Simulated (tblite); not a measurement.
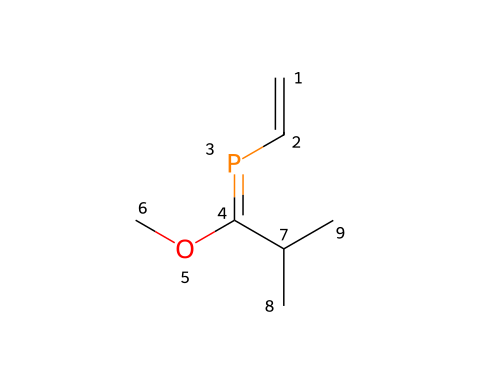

Skeletal drawing with numbered atoms; wedges and dashes mark any stereocentres. The configuration is that of a computed structure (GFN2-xTB).

Question: What are the Cahn–Ingold–Prelog descriptors?

Answer: P3=C4: E.

Question: Give a SMILES with the stereochemistry.

Answer: C=C/P=C(/OC)C(C)C

Run time: the GFN2-xTB harmonic vibrations run behind this (22 atoms in its input) took 0.84 s of wall time on one thread of Arm Neoverse V2, with a peak memory of 0.18 GiB. The host was shared with other jobs.
